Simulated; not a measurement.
Run report: CH₄OSSi, geometry relaxation

System: CH₄OSSi.
Method: RKS r2SCAN-D4/def2-SVP.

It belongs to a series of runs on one base structure; here: end point B relaxed. Figures and captions count atoms from 1; the log counts them from 0 in places.

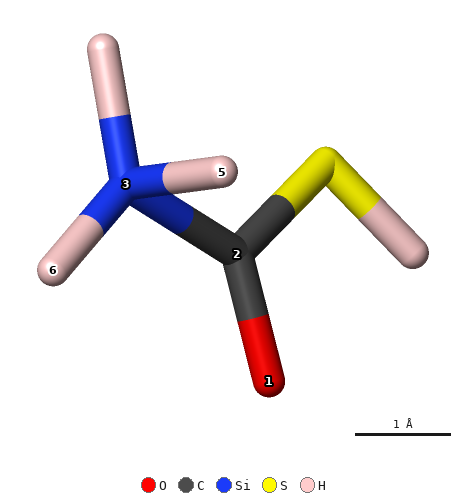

Fig. 1: The input geometry (stick view, seen at a tilt; atoms are numbered from 1 in the order of the input). Bond lengths as drawn: C–O 1.39 Å, C–S 1.78 Å, C–Si 1.77 Å, H–S 1.33 Å and H–Si 1.44 to 1.45 Å.

The input:
```yaml
crystal:
  periodic: [false, false, false]
  atoms:
    - { symbol: O, position_ang: [-1.19391, 0.42943, -0.87246] }
    - { symbol: C, position_ang: [-0.22768, -0.2122, -0.1134] }
    - { symbol: Si, position_ang: [1.24481, 0.50401, 0.55519] }
    - { symbol: S, position_ang: [-0.6703, -1.91011, 0.15557] }
    - { symbol: H, position_ang: [0.54033, 0.94781, 1.73007] }
    - { symbol: H, position_ang: [1.53831, 1.87525, 0.18154] }
    - { symbol: H, position_ang: [2.15804, -0.28993, 1.33622] }
    - { symbol: H, position_ang: [-1.94712, -1.71672, -0.15846] }
basis:
  gaussian: { orbitals: def2-SVP }
hamiltonian:
  xc: r2scan
  dispersion: d4
relax:
  f_tol: 0.02
  max_steps: 50
```

Launch command:
```bash
dft run input.yaml --threads 2 --pin off --max-ram 3072MiB --backend cpu --events-out ev --progress --plain --runs-dir out
```

What the program printed:
```
The last accepted step is kept in [file] (removed where the run ends without a failure and the disk answers)
Engine: dft, x86_64-unknown-linux-gnu
Functional definition: r2SCAN
  parameter k0 = 0.174
  parameter k1 = 0.065
  parameter a1 = 4.9479
  exchange = r2scan_x(k0 = k0, k1 = k1, a1 = a1)
  correlation = r2scan_c
934 factors; their error is unknown
mean field evaluation 1: about -21841.9685 eV, gradient 5.1e1 eV
mean field evaluation 2: about -21729.9225 eV, gradient 1.7e2 eV
mean field evaluation 4: about -21846.4371 eV, gradient 2.8e1 eV
mean field evaluation 8: about -21848.4740 eV, gradient 8.0e-2 eV
mean field evaluation 16: about -21848.4093 eV, gradient 1.6e-5 eV
mean field -21848.40929867 eV, -802.9142323426 hartree, gradient 1.6e-5 eV, S^2 0.000000; 0 other end points of the search recorded, 0 dependent functions left out
the calculation of the forces begins
reference -21848.40930690 eV, -802.9142326447 hartree; 24, 24 occupied and 60, 60 virtual orbitals, 934 factors
relax step   1: F+E_penalty+E_count = -21848.45116753 eV  Δ(F+E_penalty+E_count) = +0.000e0 eV  max|allowed force component| = 8.150e0 eV/Å  Δτ_max = 0.0000 Å  (28 SCF iters, accepted)
these checks for a lower state are left out or cut short: starts, cluster_reference, orbital_swaps, neighbouring_geometries, increment
934 factors; their error is unknown
mean field -21849.86004308 eV, -802.9675462162 hartree, gradient 2.4e-5 eV, S^2 0.000000; 0 other end points of the search recorded, 0 dependent functions left out
[... from here on the field's lines of each further geometry are left out, up to the last ...]
relax step   2: F+E_penalty+E_count = -21849.90189991 eV  Δ(F+E_penalty+E_count) = -1.451e0 eV  max|allowed force component| = 5.019e0 eV/Å  Δτ_max = 0.1951 Å  (35 SCF iters, accepted)
relax step   3: F+E_penalty+E_count = -21850.23094206 eV  Δ(F+E_penalty+E_count) = -3.290e-1 eV  max|allowed force component| = 1.573e0 eV/Å  Δτ_max = 0.1992 Å  (35 SCF iters, accepted)
relax step   4: F+E_penalty+E_count = -21850.43116634 eV  Δ(F+E_penalty+E_count) = -2.002e-1 eV  max|allowed force component| = 4.279e-1 eV/Å  Δτ_max = 0.2000 Å  (30 SCF iters, accepted)
relax step   5: F+E_penalty+E_count = -21850.43970376 eV  Δ(F+E_penalty+E_count) = -8.537e-3 eV  max|allowed force component| = 4.471e-1 eV/Å  Δτ_max = 0.0852 Å  (31 SCF iters, accepted)
relax step   6: F+E_penalty+E_count = -21850.45548845 eV  Δ(F+E_penalty+E_count) = -1.578e-2 eV  max|allowed force component| = 1.605e-1 eV/Å  Δτ_max = 0.0345 Å  (30 SCF iters, accepted)
relax step   7: F+E_penalty+E_count = -21850.46083714 eV  Δ(F+E_penalty+E_count) = -5.349e-3 eV  max|allowed force component| = 1.308e-1 eV/Å  Δτ_max = 0.0535 Å  (30 SCF iters, accepted)
relax step   8: F+E_penalty+E_count = -21850.46689617 eV  Δ(F+E_penalty+E_count) = -6.059e-3 eV  max|allowed force component| = 4.789e-2 eV/Å  Δτ_max = 0.1173 Å  (31 SCF iters, accepted)
relax step   9: F+E_penalty+E_count = -21850.46221441 eV  Δ(F+E_penalty+E_count) = +4.682e-3 eV  max|allowed force component| = 4.809e-1 eV/Å  Δτ_max = 0.1717 Å  (35 SCF iters, rejected (line search))
relax step  10: F+E_penalty+E_count = -21850.46853998 eV  Δ(F+E_penalty+E_count) = -1.644e-3 eV  max|allowed force component| = 8.766e-2 eV/Å  Δτ_max = 0.0849 Å  (29 SCF iters, accepted)
relax step  11: F+E_penalty+E_count = -21850.46924572 eV  Δ(F+E_penalty+E_count) = -7.057e-4 eV  max|allowed force component| = 2.536e-1 eV/Å  Δτ_max = 0.0845 Å  (30 SCF iters, accepted)
relax step  12: F+E_penalty+E_count = -21850.46917148 eV  Δ(F+E_penalty+E_count) = +7.424e-5 eV  max|allowed force component| = 1.814e-1 eV/Å  Δτ_max = 0.0151 Å  (30 SCF iters, rejected (line search))
the calculation of the forces begins
reference -21850.42887322 eV, -802.9884503383 hartree; 24, 24 occupied and 60, 60 virtual orbitals, 934 factors
relax step  13: F+E_penalty+E_count = -21850.47041998 eV  Δ(F+E_penalty+E_count) = -1.174e-3 eV  max|allowed force component| = 1.526e-2 eV/Å  Δτ_max = 0.0075 Å  (30 SCF iters, accepted)
```

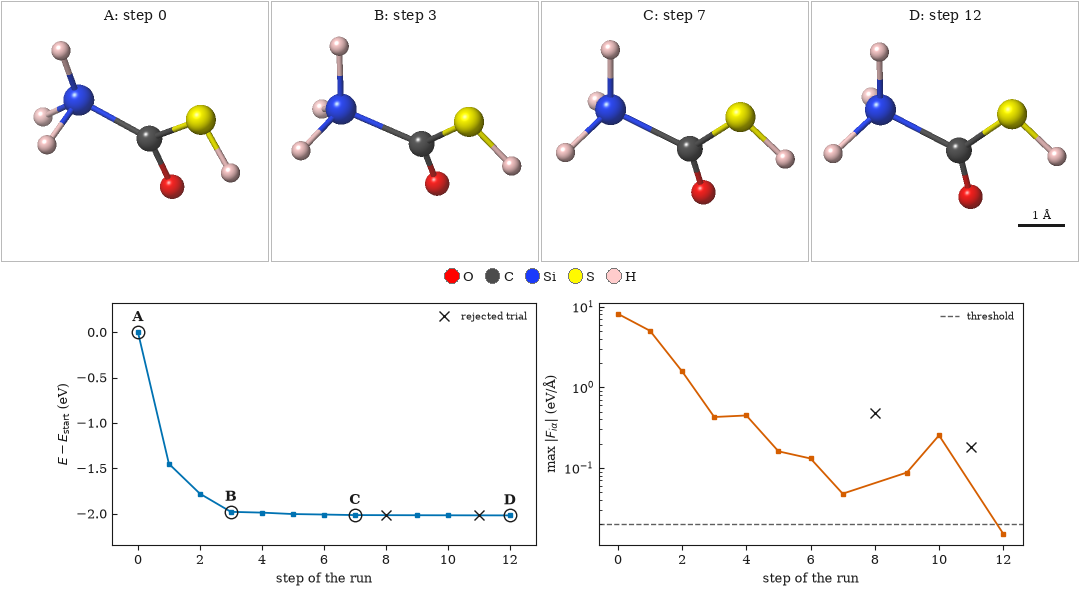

Fig. 2: Frames of the relaxation (ball-and-stick view, seen at a tilt) above the curves, on which the letters mark them (the first geometry is step 0 here and step 1 in the log).

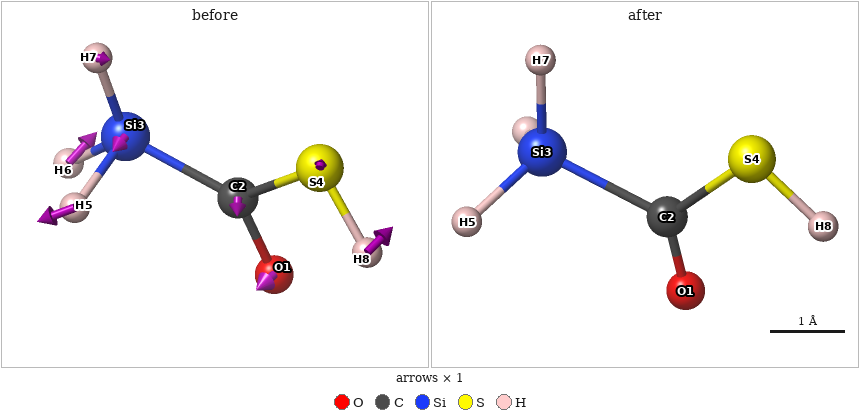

Fig. 3: Before (left) and after (right) the relaxation, at one scale (ball-and-stick view, seen at a tilt). The pink arrows give the displacements, at true length. The largest move after the best rigid fit is that of H6, 0.60 Å. Largest moves by element: H 0.60 Å, O 0.41 Å, Si 0.32 Å, C 0.27 Å, S 0.15 Å. Distances before and after: O1–C2 1.386 → 1.207 Å, C2–Si3 1.769 → 1.934 Å, Si3–H5 1.440 → 1.490 Å, Si3–H6 1.451 → 1.489 Å. Among the angles that change: H5–Si3–H6 91.0° → 110.3°, H5–Si3–H7 92.2° → 110.7°, C2–Si3–H5 91.5° → 106.9°. After 12 geometry steps the energy has fallen by 2.019 eV. Largest force component: 8.1 eV/Å at the start, 0.015 eV/Å at the end. The line search rejected the trial steps at points 8, 11 (counted from 0) and went back. (Atoms are counted from 1 in the order of the input.)

```
934 factors; their error is unknown
mean field -21850.42886456 eV, -802.9884500199 hartree, gradient 2.4e-5 eV, S^2 0.000000; 1 other end points of the search recorded, 0 dependent functions left out
the calculation of the forces begins
reference -21850.42887322 eV, -802.9884503383 hartree; 24, 24 occupied and 60, 60 virtual orbitals, 934 factors
Total energy: -21850.47042864 eV, -802.9899774718 hartree
Atom 0 at    -1.323473     0.559523    -0.497919 Å, force     0.004915    -0.005446     0.000396 eV/Å
Atom 1 at    -0.465945    -0.133567    -0.006313 Å, force     0.000448     0.015073     0.008038 eV/Å
Atom 2 at     1.104581     0.633002     0.822639 Å, force    -0.001669     0.006938     0.008592 eV/Å
Atom 3 at    -0.548457    -1.940237     0.032251 Å, force    -0.002596    -0.012263    -0.008933 eV/Å
Atom 4 at     0.630484     1.447952     1.976889 Å, force     0.006068    -0.004531    -0.015257 eV/Å
Atom 5 at     1.755228     1.506506    -0.193268 Å, force    -0.004600    -0.007624     0.007469 eV/Å
Atom 6 at     2.034730    -0.438579     1.281148 Å, force    -0.001933     0.006881    -0.001922 eV/Å
Atom 7 at    -1.744669    -2.007060    -0.601157 Å, force    -0.000632     0.000971     0.001617 eV/Å
Dipole moment:     0.176299    -0.124391     0.101731 e Å
```

Trajectory as extended XYZ (Å, eV, eV/Å), 13 frames, from step=1 to step=13:
```
8
Properties=species:S:1:pos:R:3:forces:R:3 step=1 energy=-21848.45117
O    -1.1939    0.4294   -0.8725    5.6303  -2.1844   4.2676
C    -0.2277   -0.2122   -0.1134   -8.1497   0.7383  -6.3179
Si    1.2448    0.5040    0.5552    0.9504   1.7097   1.3906
S    -0.6703   -1.9101    0.1556    1.2591  -0.3162   0.9026
H     0.5403    0.9478    1.7301   -0.8635   0.4008   1.3392
H     1.5383    1.8753    0.1815    0.6760   0.3331  -0.9652
H     2.1580   -0.2899    1.3362    1.0421  -0.8605  -0.2597
H    -1.9471   -1.7167   -0.1585   -0.5447   0.1791  -0.3571
8
Properties=species:S:1:pos:R:3:forces:R:3 step=2 energy=-21849.90190
O    -1.1398    0.4680   -0.7997    3.8210  -2.3511   1.5052
C    -0.2167   -0.2601   -0.2604   -5.0190   2.0419  -1.7468
Si    1.1559    0.5630    0.6693    0.9691   0.8851   0.8350
S    -0.6696   -1.9175    0.2383    0.4523  -0.1462  -0.1750
H     0.4146    0.9802    1.8757   -0.2464   0.0803   0.3036
H     1.6103    1.8606    0.0672    0.1272  -0.4498  -0.2142
H     2.2189   -0.3403    1.2253    0.0179   0.0453  -0.4595
H    -1.9311   -1.7263   -0.2015   -0.1221  -0.1056  -0.0483
8
Properties=species:S:1:pos:R:3:forces:R:3 step=3 energy=-21850.23094
O    -1.0532    0.4702   -0.8633    1.2165  -1.4610   1.2015
C    -0.3081   -0.2394   -0.1701   -1.2949   1.5735  -1.1035
Si    1.0967    0.6409    0.8068    1.3564  -0.2625  -0.5552
S    -0.6787   -1.9725    0.1995   -0.2613   0.4051  -0.1040
H     0.3870    1.0708    2.0510    0.2258   0.0932  -0.0507
H     1.6791    1.8069   -0.0482   -0.5803  -0.7607   0.6744
H     2.2707   -0.3544    1.0956   -0.8845   0.6938  -0.0222
H    -1.9511   -1.7948   -0.2570    0.2223  -0.2814  -0.0403
8
Properties=species:S:1:pos:R:3:forces:R:3 step=4 energy=-21850.43117
O    -1.0811    0.4581   -0.8159   -0.2790   0.4279  -0.3833
C    -0.3511   -0.1981   -0.1192   -0.0975  -0.0516   0.1061
Si    1.1154    0.6281    0.7955    0.3513  -0.0095   0.1043
S    -0.7040   -1.9182    0.2462   -0.1489  -0.3097   0.0013
H     0.5445    1.1635    2.0588   -0.0360   0.0430   0.0869
H     1.6249    1.7490   -0.0447   -0.0193  -0.0970  -0.0081
H     2.1887   -0.3627    1.1159   -0.0360   0.0487  -0.0230
H    -1.8947   -1.8921   -0.4224    0.2653  -0.0517   0.1160
8
Properties=species:S:1:pos:R:3:forces:R:3 step=5 energy=-21850.43970
O    -1.1323    0.4732   -0.7590   -0.1273   0.3741  -0.2659
C    -0.3712   -0.1783   -0.0931   -0.3310  -0.4471   0.1319
Si    1.1127    0.6352    0.8064    0.3355  -0.0550   0.0681
S    -0.6936   -1.9508    0.2175    0.1251   0.1526  -0.0251
H     0.5875    1.2370    2.0580   -0.0882   0.0302   0.0867
H     1.6424    1.7086   -0.0775    0.0156  -0.0519  -0.0276
H     2.1547   -0.3819    1.1432   -0.0300   0.0477  -0.0329
H    -1.8577   -1.9154   -0.4813    0.1003  -0.0506   0.0647
8
Properties=species:S:1:pos:R:3:forces:R:3 step=6 energy=-21850.45549
O    -1.1473    0.4940   -0.7632    0.0487   0.0754   0.0542
C    -0.3988   -0.1626   -0.0797   -0.1605  -0.1347  -0.1446
Si    1.1170    0.6320    0.8097    0.0129  -0.0076   0.0720
S    -0.6801   -1.9337    0.2189    0.0104   0.1011  -0.0166
H     0.5869    1.2398    2.0615   -0.0035   0.0309   0.0345
H     1.6525    1.6876   -0.0879    0.0290  -0.0010  -0.0307
H     2.1505   -0.3886    1.1442   -0.0067  -0.0186  -0.0156
H    -1.8382   -1.9408   -0.4892    0.0698  -0.0455   0.0469
8
Properties=species:S:1:pos:R:3:forces:R:3 step=7 energy=-21850.46084
O    -1.1686    0.5285   -0.7357   -0.0695   0.0593  -0.0266
C    -0.4118   -0.1444   -0.0804   -0.0542  -0.0645  -0.0523
Si    1.1139    0.6343    0.8116   -0.0322  -0.0470   0.0369
S    -0.6527   -1.9200    0.1914    0.1308  -0.0239   0.0839
H     0.5938    1.2675    2.0537   -0.0099   0.0321   0.0436
H     1.6753    1.6671   -0.0951    0.0436   0.0132  -0.0406
H     2.1141   -0.4139    1.1536    0.0404  -0.0164   0.0055
H    -1.8216   -1.9915   -0.4848   -0.0490   0.0473  -0.0504
8
Properties=species:S:1:pos:R:3:forces:R:3 step=8 energy=-21850.46690
O    -1.2393    0.5425   -0.6432   -0.0140   0.0131   0.0007
C    -0.4352   -0.1388   -0.0555    0.0019  -0.0479   0.0115
Si    1.1085    0.6317    0.8157    0.0084   0.0256   0.0029
S    -0.6037   -1.9341    0.1288   -0.0074   0.0320  -0.0172
H     0.6027    1.3393    2.0261    0.0065   0.0063  -0.0031
H     1.7141    1.6033   -0.1353    0.0041  -0.0083   0.0027
H     2.0844   -0.4265    1.2033   -0.0067  -0.0064   0.0025
H    -1.7891   -1.9899   -0.5257    0.0071  -0.0144   0.0000
8
Properties=species:S:1:pos:R:3:forces:R:3 step=9 energy=-21850.46221 accepted=F
O    -1.3366    0.5702   -0.5044    0.4592  -0.4809   0.2753
C    -0.4712   -0.1249   -0.0127   -0.3109   0.2087  -0.1814
Si    1.1016    0.6332    0.8231    0.0426   0.1371  -0.0132
S    -0.5328   -1.9489    0.0274   -0.1612   0.3016  -0.0829
H     0.6258    1.4532    1.9841    0.0632  -0.0931  -0.1292
H     1.7716    1.5094   -0.1923   -0.0923  -0.0987   0.1238
H     2.0263   -0.4516    1.2753   -0.0644   0.0630  -0.0122
H    -1.7423   -2.0129   -0.5862    0.0638  -0.0377   0.0197
8
Properties=species:S:1:pos:R:3:forces:R:3 step=10 energy=-21850.46854
O    -1.2819    0.5496   -0.5701    0.0191  -0.0169   0.0188
C    -0.4481   -0.1377   -0.0306   -0.0551   0.0665  -0.0285
Si    1.1070    0.6395    0.8190   -0.0221  -0.0877  -0.0021
S    -0.5729   -1.9407    0.0774    0.0275   0.0045   0.0129
H     0.6195    1.3984    2.0046   -0.0006   0.0085  -0.0070
H     1.7406    1.5608   -0.1633   -0.0009  -0.0063  -0.0005
H     2.0454   -0.4409    1.2370    0.0296   0.0260   0.0122
H    -1.7671   -2.0014   -0.5599    0.0025   0.0052  -0.0058
8
Properties=species:S:1:pos:R:3:forces:R:3 step=11 energy=-21850.46925
O    -1.3271    0.5638   -0.5001    0.2536  -0.2286   0.1301
C    -0.4657   -0.1327   -0.0103   -0.2317   0.1692  -0.0851
Si    1.1040    0.6335    0.8231    0.0083   0.0199  -0.0013
S    -0.5473   -1.9429    0.0304    0.0023   0.0687  -0.0150
H     0.6336    1.4515    1.9790    0.0043  -0.0327  -0.0391
H     1.7587    1.5098   -0.1900   -0.0170  -0.0283   0.0203
H     2.0322   -0.4419    1.2800   -0.0149   0.0235  -0.0063
H    -1.7458   -2.0136   -0.5978   -0.0049   0.0083  -0.0036
8
Properties=species:S:1:pos:R:3:forces:R:3 step=12 energy=-21850.46917 accepted=F
O    -1.3206    0.5617   -0.5064    0.0875  -0.1075   0.1293
C    -0.4718   -0.1324    0.0035   -0.0266   0.0884  -0.1814
Si    1.1044    0.6328    0.8238   -0.0279   0.0219   0.0413
S    -0.5476   -1.9400    0.0323   -0.0292   0.0116   0.0274
H     0.6325    1.4484    1.9796    0.0245  -0.0076  -0.0227
H     1.7527    1.5059   -0.1952   -0.0187  -0.0217   0.0167
H     2.0358   -0.4399    1.2789   -0.0107   0.0139  -0.0025
H    -1.7430   -2.0089   -0.6024    0.0011   0.0011  -0.0081
8
Properties=species:S:1:pos:R:3:forces:R:3 step=13 energy=-21850.47042
O    -1.3235    0.5595   -0.4979    0.0049  -0.0054   0.0004
C    -0.4659   -0.1336   -0.0063    0.0004   0.0151   0.0080
Si    1.1046    0.6330    0.8226   -0.0017   0.0069   0.0086
S    -0.5485   -1.9402    0.0323   -0.0026  -0.0123  -0.0089
H     0.6305    1.4480    1.9769    0.0061  -0.0045  -0.0153
H     1.7552    1.5065   -0.1933   -0.0046  -0.0076   0.0075
H     2.0347   -0.4386    1.2811   -0.0019   0.0069  -0.0019
H    -1.7447   -2.0071   -0.6012   -0.0006   0.0010   0.0016
```

Results in brief:

- outcome: converged
- total energy: −21850.4704 eV
- mean-field energy: −21850.4289 eV
- largest force (length of the vector) at the end: 0.017 eV/Å
- hardware: 2 threads of Intel Xeon (Sapphire Rapids), 16 GiB of memory available, shared host
- wall time: 30 s (CPU time 56 s)
- peak memory: 0.19 GiB
